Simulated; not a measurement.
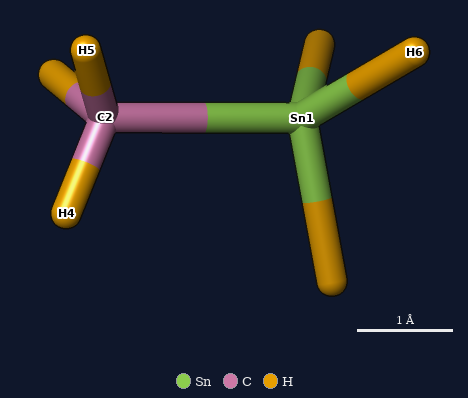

**Figure 1.** The starting structure (stick view, seen at a tilt; atoms are numbered from 1 in the order of the input). Sticks mark near contacts.

## Run report: CH6Sn, molecular dynamics (part 1 of 2)

- system: CH6Sn
- method: RKS PBE/def2-TZVP

It belongs to a series of runs on one base structure; here: dynamics from the last frame of an earlier run. Figures and captions count atoms from 1; the log counts them from 0 in places.

**Input**
```yaml
crystal:
  periodic: [false, false, false]
  atoms:
    - { symbol: Sn, position_ang: [0.004331, 0.004167, -0.000228] }
    - { symbol: C, position_ang: [-0.007019, -0.031842, 2.157724] }
    - { symbol: H, position_ang: [-0.901771, 0.554762, 2.447319] }
    - { symbol: H, position_ang: [-0.047661, -1.055756, 2.593854] }
    - { symbol: H, position_ang: [0.851142, 0.544892, 2.597057] }
    - { symbol: H, position_ang: [1.422252, 0.503905, -0.836283] }
    - { symbol: H, position_ang: [-1.280968, 0.992293, -0.57867] }
    - { symbol: H, position_ang: [-0.400571, -1.662005, -0.40209] }
basis:
  gaussian: { orbitals: def2-TZVP }
hamiltonian:
  xc: pbe
md:
  timestep: 0.25
  n_steps: 150
  ensemble: nve
  temperature: 500.0
  initial_velocities: maxwell_boltzmann
  seed: 348559
```

Machine: 2 threads of Arm Neoverse V1, 24 GiB of memory available, shared host.

Command:
```bash
dft run input.yaml --threads 2 --pin off --max-ram 3072MiB --backend cpu --events-out ev --progress --plain --runs-dir out
```

**Output**
```
Engine: dft, aarch64-unknown-linux-gnu
Functional definition: PBE
  parameter kappa = 0.804
  parameter beta = 0.06672455060314922
  exchange = pbe_x(kappa = kappa, mu = beta*pi^2/3)
  correlation = pbe_c(beta = beta)
832 factors; their error is unknown
mean field evaluation 1: about -6954.8576 eV, gradient 6.2e1 eV
mean field evaluation 2: about -6937.5226 eV, gradient 8.9e1 eV
mean field evaluation 4: about -6963.9603 eV, gradient 5.7e0 eV
mean field evaluation 8: about -6964.0101 eV, gradient 2.8e-1 eV
mean field evaluation 16: about -6964.0102 eV, gradient 1.2e-5 eV
mean field -6964.01020252 eV, -255.9226545670 hartree, gradient 1.2e-5 eV, S^2 0.000000; 0 other end points of the search recorded, 0 dependent functions left out
the calculation of the forces begins
reference -6964.01025322 eV, -255.9226564303 hartree; 17, 17 occupied and 100, 100 virtual orbitals, 832 factors
md step     0: t =     0.00 fs  T =   500.0 K  F+E_penalty+E_count = -6964.01020252 eV  E_kin = 0.387780 eV  conserved = -6963.62242252 eV  (26 SCF iters)
these checks for a lower state are left out or cut short: starts, cluster_reference, orbital_swaps, neighbouring_geometries, increment
832 factors; their error is unknown
mean field -6964.01258768 eV, -255.9227422201 hartree, gradient 1.6e-5 eV, S^2 0.000000; 0 other end points of the search recorded, 0 dependent functions left out
the calculation of the forces begins
reference -6964.01263841 eV, -255.9227440843 hartree; 17, 17 occupied and 100, 100 virtual orbitals, 832 factors
md step     1: t =     0.25 fs  T =   503.1 K  F+E_penalty+E_count = -6964.01258768 eV  E_kin = 0.390167 eV  conserved = -6963.62242101 eV  (29 SCF iters)
[... from here on the SCF iterations and repeated set-up lines of each step are left out, up to the last step ...]
md step     2: t =     0.50 fs  T =   502.6 K  F+E_penalty+E_count = -6964.01220964 eV  E_kin = 0.389798 eV  conserved = -6963.62241152 eV  (28 SCF iters)
md step     3: t =     0.75 fs  T =   498.8 K  F+E_penalty+E_count = -6964.00921665 eV  E_kin = 0.386821 eV  conserved = -6963.62239532 eV  (28 SCF iters)
md step     4: t =     1.00 fs  T =   491.9 K  F+E_penalty+E_count = -6964.00386660 eV  E_kin = 0.381493 eV  conserved = -6963.62237362 eV  (28 SCF iters)
md step     5: t =     1.25 fs  T =   482.4 K  F+E_penalty+E_count = -6963.99650802 eV  E_kin = 0.374161 eV  conserved = -6963.62234751 eV  (28 SCF iters)
md step     6: t =     1.50 fs  T =   470.9 K  F+E_penalty+E_count = -6963.98756290 eV  E_kin = 0.365245 eV  conserved = -6963.62231793 eV  (28 SCF iters)
md step     7: t =     1.75 fs  T =   458.0 K  F+E_penalty+E_count = -6963.97751068 eV  E_kin = 0.355225 eV  conserved = -6963.62228578 eV  (29 SCF iters)
md step     8: t =     2.00 fs  T =   444.3 K  F+E_penalty+E_count = -6963.96687210 eV  E_kin = 0.344620 eV  conserved = -6963.62225217 eV  (29 SCF iters)
md step     9: t =     2.25 fs  T =   430.6 K  F+E_penalty+E_count = -6963.95619083 eV  E_kin = 0.333972 eV  conserved = -6963.62221833 eV  (29 SCF iters)
md step    10: t =     2.50 fs  T =   417.5 K  F+E_penalty+E_count = -6963.94601170 eV  E_kin = 0.323826 eV  conserved = -6963.62218594 eV  (29 SCF iters)
md step    11: t =     2.75 fs  T =   405.8 K  F+E_penalty+E_count = -6963.93685420 eV  E_kin = 0.314697 eV  conserved = -6963.62215686 eV  (29 SCF iters)
md step    12: t =     3.00 fs  T =   395.9 K  F+E_penalty+E_count = -6963.92918204 eV  E_kin = 0.307049 eV  conserved = -6963.62213315 eV  (29 SCF iters)
md step    13: t =     3.25 fs  T =   388.4 K  F+E_penalty+E_count = -6963.92337058 eV  E_kin = 0.301254 eV  conserved = -6963.62211682 eV  (29 SCF iters)
md step    14: t =     3.50 fs  T =   383.7 K  F+E_penalty+E_count = -6963.91967512 eV  E_kin = 0.297565 eV  conserved = -6963.62210963 eV  (29 SCF iters)
md step    15: t =     3.75 fs  T =   381.8 K  F+E_penalty+E_count = -6963.91820399 eV  E_kin = 0.296091 eV  conserved = -6963.62211275 eV  (29 SCF iters)
md step    16: t =     4.00 fs  T =   382.7 K  F+E_penalty+E_count = -6963.91890074 eV  E_kin = 0.296774 eV  conserved = -6963.62212661 eV  (29 SCF iters)
md step    17: t =     4.25 fs  T =   386.0 K  F+E_penalty+E_count = -6963.92153839 eV  E_kin = 0.299388 eV  conserved = -6963.62215074 eV  (29 SCF iters)
md step    18: t =     4.50 fs  T =   391.4 K  F+E_penalty+E_count = -6963.92572813 eV  E_kin = 0.303544 eV  conserved = -6963.62218370 eV  (27 SCF iters)
md step    19: t =     4.75 fs  T =   398.1 K  F+E_penalty+E_count = -6963.93094252 eV  E_kin = 0.308719 eV  conserved = -6963.62222326 eV  (29 SCF iters)
md step    20: t =     5.00 fs  T =   405.2 K  F+E_penalty+E_count = -6963.93655204 eV  E_kin = 0.314286 eV  conserved = -6963.62226648 eV  (29 SCF iters)
md step    21: t =     5.25 fs  T =   412.0 K  F+E_penalty+E_count = -6963.94187234 eV  E_kin = 0.319562 eV  conserved = -6963.62230999 eV  (30 SCF iters)
md step    22: t =     5.50 fs  T =   417.6 K  F+E_penalty+E_count = -6963.94621852 eV  E_kin = 0.323868 eV  conserved = -6963.62235011 eV  (30 SCF iters)
md step    23: t =     5.75 fs  T =   421.1 K  F+E_penalty+E_count = -6963.94896314 eV  E_kin = 0.326580 eV  conserved = -6963.62238327 eV  (30 SCF iters)
md step    24: t =     6.00 fs  T =   421.9 K  F+E_penalty+E_count = -6963.94959338 eV  E_kin = 0.327187 eV  conserved = -6963.62240611 eV  (30 SCF iters)
md step    25: t =     6.25 fs  T =   419.5 K  F+E_penalty+E_count = -6963.94776380 eV  E_kin = 0.325348 eV  conserved = -6963.62241582 eV  (29 SCF iters)
md step    26: t =     6.50 fs  T =   413.8 K  F+E_penalty+E_count = -6963.94333990 eV  E_kin = 0.320929 eV  conserved = -6963.62241049 eV  (29 SCF iters)
md step    27: t =     6.75 fs  T =   404.9 K  F+E_penalty+E_count = -6963.93642743 eV  E_kin = 0.314038 eV  conserved = -6963.62238932 eV  (28 SCF iters)
md step    28: t =     7.00 fs  T =   393.3 K  F+E_penalty+E_count = -6963.92738259 eV  E_kin = 0.305029 eV  conserved = -6963.62235312 eV  (28 SCF iters)
md step    29: t =     7.25 fs  T =   379.7 K  F+E_penalty+E_count = -6963.91679737 eV  E_kin = 0.294493 eV  conserved = -6963.62230448 eV  (29 SCF iters)
md step    30: t =     7.50 fs  T =   365.2 K  F+E_penalty+E_count = -6963.90545739 eV  E_kin = 0.283210 eV  conserved = -6963.62224776 eV  (28 SCF iters)
md step    31: t =     7.75 fs  T =   350.8 K  F+E_penalty+E_count = -6963.89427192 eV  E_kin = 0.272083 eV  conserved = -6963.62218883 eV  (28 SCF iters)
md step    32: t =     8.00 fs  T =   337.9 K  F+E_penalty+E_count = -6963.88418107 eV  E_kin = 0.262047 eV  conserved = -6963.62213444 eV  (29 SCF iters)
md step    33: t =     8.25 fs  T =   327.5 K  F+E_penalty+E_count = -6963.87605032 eV  E_kin = 0.253959 eV  conserved = -6963.62209123 eV  (29 SCF iters)
md step    34: t =     8.50 fs  T =   320.4 K  F+E_penalty+E_count = -6963.87056708 eV  E_kin = 0.248502 eV  conserved = -6963.62206466 eV  (30 SCF iters)
md step    35: t =     8.75 fs  T =   317.3 K  F+E_penalty+E_count = -6963.86815591 eV  E_kin = 0.246098 eV  conserved = -6963.62205800 eV  (29 SCF iters)
md step    36: t =     9.00 fs  T =   318.3 K  F+E_penalty+E_count = -6963.86892710 eV  E_kin = 0.246855 eV  conserved = -6963.62207184 eV  (29 SCF iters)
md step    37: t =     9.25 fs  T =   323.1 K  F+E_penalty+E_count = -6963.87266750 eV  E_kin = 0.250564 eV  conserved = -6963.62210392 eV  (27 SCF iters)
md step    38: t =     9.50 fs  T =   331.0 K  F+E_penalty+E_count = -6963.87887475 eV  E_kin = 0.256725 eV  conserved = -6963.62214966 eV  (29 SCF iters)
md step    39: t =     9.75 fs  T =   341.2 K  F+E_penalty+E_count = -6963.88682721 eV  E_kin = 0.264624 eV  conserved = -6963.62220312 eV  (30 SCF iters)
md step    40: t =    10.00 fs  T =   352.5 K  F+E_penalty+E_count = -6963.89567608 eV  E_kin = 0.273418 eV  conserved = -6963.62225800 eV  (30 SCF iters)
md step    41: t =    10.25 fs  T =   363.9 K  F+E_penalty+E_count = -6963.90454343 eV  E_kin = 0.282235 eV  conserved = -6963.62230865 eV  (30 SCF iters)
md step    42: t =    10.50 fs  T =   374.3 K  F+E_penalty+E_count = -6963.91261136 eV  E_kin = 0.290261 eV  conserved = -6963.62235074 eV  (30 SCF iters)
md step    43: t =    10.75 fs  T =   382.7 K  F+E_penalty+E_count = -6963.91919176 eV  E_kin = 0.296810 eV  conserved = -6963.62238154 eV  (30 SCF iters)
md step    44: t =    11.00 fs  T =   388.6 K  F+E_penalty+E_count = -6963.92377165 eV  E_kin = 0.301372 eV  conserved = -6963.62239984 eV  (30 SCF iters)
md step    45: t =    11.25 fs  T =   391.5 K  F+E_penalty+E_count = -6963.92603444 eV  E_kin = 0.303629 eV  conserved = -6963.62240577 eV  (30 SCF iters)
md step    46: t =    11.50 fs  T =   391.3 K  F+E_penalty+E_count = -6963.92586073 eV  E_kin = 0.303460 eV  conserved = -6963.62240038 eV  (30 SCF iters)
md step    47: t =    11.75 fs  T =   388.0 K  F+E_penalty+E_count = -6963.92331457 eV  E_kin = 0.300929 eV  conserved = -6963.62238517 eV  (29 SCF iters)
md step    48: t =    12.00 fs  T =   382.0 K  F+E_penalty+E_count = -6963.91862098 eV  E_kin = 0.296259 eV  conserved = -6963.62236188 eV  (30 SCF iters)
md step    49: t =    12.25 fs  T =   373.7 K  F+E_penalty+E_count = -6963.91213929 eV  E_kin = 0.289807 eV  conserved = -6963.62233223 eV  (28 SCF iters)
md step    50: t =    12.50 fs  T =   363.7 K  F+E_penalty+E_count = -6963.90433537 eV  E_kin = 0.282037 eV  conserved = -6963.62229789 eV  (30 SCF iters)
md step    51: t =    12.75 fs  T =   352.6 K  F+E_penalty+E_count = -6963.89575399 eV  E_kin = 0.273493 eV  conserved = -6963.62226056 eV  (29 SCF iters)
md step    52: t =    13.00 fs  T =   341.4 K  F+E_penalty+E_count = -6963.88699060 eV  E_kin = 0.264769 eV  conserved = -6963.62222200 eV  (30 SCF iters)
md step    53: t =    13.25 fs  T =   330.7 K  F+E_penalty+E_count = -6963.87866195 eV  E_kin = 0.256478 eV  conserved = -6963.62218410 eV  (30 SCF iters)
md step    54: t =    13.50 fs  T =   321.3 K  F+E_penalty+E_count = -6963.87137392 eV  E_kin = 0.249225 eV  conserved = -6963.62214885 eV  (30 SCF iters)
md step    55: t =    13.75 fs  T =   314.1 K  F+E_penalty+E_count = -6963.86568701 eV  E_kin = 0.243568 eV  conserved = -6963.62211884 eV  (29 SCF iters)
md step    56: t =    14.00 fs  T =   309.4 K  F+E_penalty+E_count = -6963.86207801 eV  E_kin = 0.239982 eV  conserved = -6963.62209628 eV  (28 SCF iters)
md step    57: t =    14.25 fs  T =   307.9 K  F+E_penalty+E_count = -6963.86090285 eV  E_kin = 0.238819 eV  conserved = -6963.62208340 eV  (30 SCF iters)
md step    58: t =    14.50 fs  T =   309.8 K  F+E_penalty+E_count = -6963.86236183 eV  E_kin = 0.240280 eV  conserved = -6963.62208196 eV  (29 SCF iters)
md step    59: t =    14.75 fs  T =   315.1 K  F+E_penalty+E_count = -6963.86647239 eV  E_kin = 0.244379 eV  conserved = -6963.62209301 eV  (29 SCF iters)
md step    60: t =    15.00 fs  T =   323.6 K  F+E_penalty+E_count = -6963.87305345 eV  E_kin = 0.250937 eV  conserved = -6963.62211668 eV  (29 SCF iters)
md step    61: t =    15.25 fs  T =   334.7 K  F+E_penalty+E_count = -6963.88172480 eV  E_kin = 0.259573 eV  conserved = -6963.62215199 eV  (29 SCF iters)
md step    62: t =    15.50 fs  T =   347.8 K  F+E_penalty+E_count = -6963.89192362 eV  E_kin = 0.269727 eV  conserved = -6963.62219689 eV  (30 SCF iters)
md step    63: t =    15.75 fs  T =   361.9 K  F+E_penalty+E_count = -6963.90293821 eV  E_kin = 0.280690 eV  conserved = -6963.62224839 eV  (30 SCF iters)
md step    64: t =    16.00 fs  T =   376.1 K  F+E_penalty+E_count = -6963.91395699 eV  E_kin = 0.291654 eV  conserved = -6963.62230264 eV  (30 SCF iters)
md step    65: t =    16.25 fs  T =   389.1 K  F+E_penalty+E_count = -6963.92413020 eV  E_kin = 0.301775 eV  conserved = -6963.62235523 eV  (30 SCF iters)
md step    66: t =    16.50 fs  T =   400.0 K  F+E_penalty+E_count = -6963.93263968 eV  E_kin = 0.310238 eV  conserved = -6963.62240159 eV  (30 SCF iters)
md step    67: t =    16.75 fs  T =   407.9 K  F+E_penalty+E_count = -6963.93877207 eV  E_kin = 0.316335 eV  conserved = -6963.62243736 eV  (30 SCF iters)
md step    68: t =    17.00 fs  T =   412.0 K  F+E_penalty+E_count = -6963.94198924 eV  E_kin = 0.319531 eV  conserved = -6963.62245821 eV  (30 SCF iters)
md step    69: t =    17.25 fs  T =   412.0 K  F+E_penalty+E_count = -6963.94199182 eV  E_kin = 0.319531 eV  conserved = -6963.62246117 eV  (30 SCF iters)
md step    70: t =    17.50 fs  T =   407.9 K  F+E_penalty+E_count = -6963.93876621 eV  E_kin = 0.316322 eV  conserved = -6963.62244450 eV  (30 SCF iters)
md step    71: t =    17.75 fs  T =   400.0 K  F+E_penalty+E_count = -6963.93260938 eV  E_kin = 0.310201 eV  conserved = -6963.62240840 eV  (30 SCF iters)
md step    72: t =    18.00 fs  T =   389.1 K  F+E_penalty+E_count = -6963.92412341 eV  E_kin = 0.301768 eV  conserved = -6963.62235529 eV  (30 SCF iters)
md step    73: t =    18.25 fs  T =   376.4 K  F+E_penalty+E_count = -6963.91417401 eV  E_kin = 0.291884 eV  conserved = -6963.62228986 eV  (30 SCF iters)
md step    74: t =    18.50 fs  T =   363.1 K  F+E_penalty+E_count = -6963.90381271 eV  E_kin = 0.281593 eV  conserved = -6963.62221956 eV  (30 SCF iters)
md step    75: t =    18.75 fs  T =   350.7 K  F+E_penalty+E_count = -6963.89416423 eV  E_kin = 0.272012 eV  conserved = -6963.62215260 eV  (29 SCF iters)
md step    76: t =    19.00 fs  T =   340.7 K  F+E_penalty+E_count = -6963.88629541 eV  E_kin = 0.264198 eV  conserved = -6963.62209755 eV  (30 SCF iters)
md step    77: t =    19.25 fs  T =   334.0 K  F+E_penalty+E_count = -6963.88108149 eV  E_kin = 0.259020 eV  conserved = -6963.62206172 eV  (30 SCF iters)
md step    78: t =    19.50 fs  T =   331.4 K  F+E_penalty+E_count = -6963.87909308 eV  E_kin = 0.257043 eV  conserved = -6963.62204970 eV  (30 SCF iters)
md step    79: t =    19.75 fs  T =   333.3 K  F+E_penalty+E_count = -6963.88052452 eV  E_kin = 0.258462 eV  conserved = -6963.62206256 eV  (30 SCF iters)
md step    80: t =    20.00 fs  T =   339.2 K  F+E_penalty+E_count = -6963.88517685 eV  E_kin = 0.263079 eV  conserved = -6963.62209764 eV  (30 SCF iters)
md step    81: t =    20.25 fs  T =   348.6 K  F+E_penalty+E_count = -6963.89249780 eV  E_kin = 0.270349 eV  conserved = -6963.62214928 eV  (30 SCF iters)
md step    82: t =    20.50 fs  T =   360.3 K  F+E_penalty+E_count = -6963.90166892 eV  E_kin = 0.279459 eV  conserved = -6963.62220994 eV  (30 SCF iters)
md step    83: t =    20.75 fs  T =   373.2 K  F+E_penalty+E_count = -6963.91172199 eV  E_kin = 0.289450 eV  conserved = -6963.62227162 eV  (30 SCF iters)
md step    84: t =    21.00 fs  T =   386.0 K  F+E_penalty+E_count = -6963.92166253 eV  E_kin = 0.299335 eV  conserved = -6963.62232733 eV  (30 SCF iters)
md step    85: t =    21.25 fs  T =   397.4 K  F+E_penalty+E_count = -6963.93058029 eV  E_kin = 0.308208 eV  conserved = -6963.62237186 eV  (30 SCF iters)
md step    86: t =    21.50 fs  T =   406.6 K  F+E_penalty+E_count = -6963.93773289 eV  E_kin = 0.315331 eV  conserved = -6963.62240219 eV  (30 SCF iters)
md step    87: t =    21.75 fs  T =   412.8 K  F+E_penalty+E_count = -6963.94259657 eV  E_kin = 0.320179 eV  conserved = -6963.62241732 eV  (29 SCF iters)
md step    88: t =    22.00 fs  T =   415.8 K  F+E_penalty+E_count = -6963.94488492 eV  E_kin = 0.322467 eV  conserved = -6963.62241797 eV  (29 SCF iters)
md step    89: t =    22.25 fs  T =   415.4 K  F+E_penalty+E_count = -6963.94454150 eV  E_kin = 0.322135 eV  conserved = -6963.62240618 eV  (29 SCF iters)
md step    90: t =    22.50 fs  T =   411.7 K  F+E_penalty+E_count = -6963.94171314 eV  E_kin = 0.319329 eV  conserved = -6963.62238393 eV  (29 SCF iters)
md step    91: t =    22.75 fs  T =   405.3 K  F+E_penalty+E_count = -6963.93671529 eV  E_kin = 0.314361 eV  conserved = -6963.62235401 eV  (29 SCF iters)
md step    92: t =    23.00 fs  T =   396.7 K  F+E_penalty+E_count = -6963.92999124 eV  E_kin = 0.307672 eV  conserved = -6963.62231892 eV  (29 SCF iters)
md step    93: t =    23.25 fs  T =   386.5 K  F+E_penalty+E_count = -6963.92207302 eV  E_kin = 0.299792 eV  conserved = -6963.62228094 eV  (29 SCF iters)
md step    94: t =    23.50 fs  T =   375.6 K  F+E_penalty+E_count = -6963.91354441 eV  E_kin = 0.291302 eV  conserved = -6963.62224214 eV  (28 SCF iters)
md step    95: t =    23.75 fs  T =   364.6 K  F+E_penalty+E_count = -6963.90500679 eV  E_kin = 0.282802 eV  conserved = -6963.62220451 eV  (26 SCF iters)
md step    96: t =    24.00 fs  T =   354.4 K  F+E_penalty+E_count = -6963.89704690 eV  E_kin = 0.274877 eV  conserved = -6963.62216988 eV  (30 SCF iters)
md step    97: t =    24.25 fs  T =   345.6 K  F+E_penalty+E_count = -6963.89020609 eV  E_kin = 0.268066 eV  conserved = -6963.62214007 eV  (29 SCF iters)
md step    98: t =    24.50 fs  T =   338.9 K  F+E_penalty+E_count = -6963.88494999 eV  E_kin = 0.262833 eV  conserved = -6963.62211689 eV  (30 SCF iters)
md step    99: t =    24.75 fs  T =   334.6 K  F+E_penalty+E_count = -6963.88163939 eV  E_kin = 0.259537 eV  conserved = -6963.62210198 eV  (30 SCF iters)
md step   100: t =    25.00 fs  T =   333.2 K  F+E_penalty+E_count = -6963.88050359 eV  E_kin = 0.258407 eV  conserved = -6963.62209674 eV  (30 SCF iters)
md step   101: t =    25.25 fs  T =   334.6 K  F+E_penalty+E_count = -6963.88161839 eV  E_kin = 0.259516 eV  conserved = -6963.62210211 eV  (30 SCF iters)
md step   102: t =    25.50 fs  T =   338.8 K  F+E_penalty+E_count = -6963.88489164 eV  E_kin = 0.262773 eV  conserved = -6963.62211843 eV  (30 SCF iters)
md step   103: t =    25.75 fs  T =   345.4 K  F+E_penalty+E_count = -6963.89005870 eV  E_kin = 0.267913 eV  conserved = -6963.62214525 eV  (30 SCF iters)
md step   104: t =    26.00 fs  T =   353.9 K  F+E_penalty+E_count = -6963.89669005 eV  E_kin = 0.274509 eV  conserved = -6963.62218133 eV  (30 SCF iters)
md step   105: t =    26.25 fs  T =   363.6 K  F+E_penalty+E_count = -6963.90421183 eV  E_kin = 0.281987 eV  conserved = -6963.62222462 eV  (30 SCF iters)
md step   106: t =    26.50 fs  T =   373.5 K  F+E_penalty+E_count = -6963.91193893 eV  E_kin = 0.289667 eV  conserved = -6963.62227239 eV  (30 SCF iters)
md step   107: t =    26.75 fs  T =   382.7 K  F+E_penalty+E_count = -6963.91911914 eV  E_kin = 0.296798 eV  conserved = -6963.62232137 eV  (30 SCF iters)
md step   108: t =    27.00 fs  T =   390.2 K  F+E_penalty+E_count = -6963.92498589 eV  E_kin = 0.302618 eV  conserved = -6963.62236786 eV  (30 SCF iters)
md step   109: t =    27.25 fs  T =   395.1 K  F+E_penalty+E_count = -6963.92881649 eV  E_kin = 0.306408 eV  conserved = -6963.62240811 eV  (30 SCF iters)
md step   110: t =    27.50 fs  T =   396.6 K  F+E_penalty+E_count = -6963.92999221 eV  E_kin = 0.307554 eV  conserved = -6963.62243847 eV  (30 SCF iters)
md step   111: t =    27.75 fs  T =   394.0 K  F+E_penalty+E_count = -6963.92805596 eV  E_kin = 0.305600 eV  conserved = -6963.62245556 eV  (29 SCF iters)
md step   112: t =    28.00 fs  T =   387.2 K  F+E_penalty+E_count = -6963.92276387 eV  E_kin = 0.300307 eV  conserved = -6963.62245690 eV  (29 SCF iters)
md step   113: t =    28.25 fs  T =   376.1 K  F+E_penalty+E_count = -6963.91412415 eV  E_kin = 0.291683 eV  conserved = -6963.62244092 eV  (28 SCF iters)
md step   114: t =    28.50 fs  T =   361.0 K  F+E_penalty+E_count = -6963.90241906 eV  E_kin = 0.280011 eV  conserved = -6963.62240769 eV  (28 SCF iters)
```

Run time: the PBE/def2-TZVP dynamics run behind this (8 atoms in its input) took 3.6 min on 2 threads of Arm Neoverse V1. The machine was shared, so the time is rough. The program was a development build.
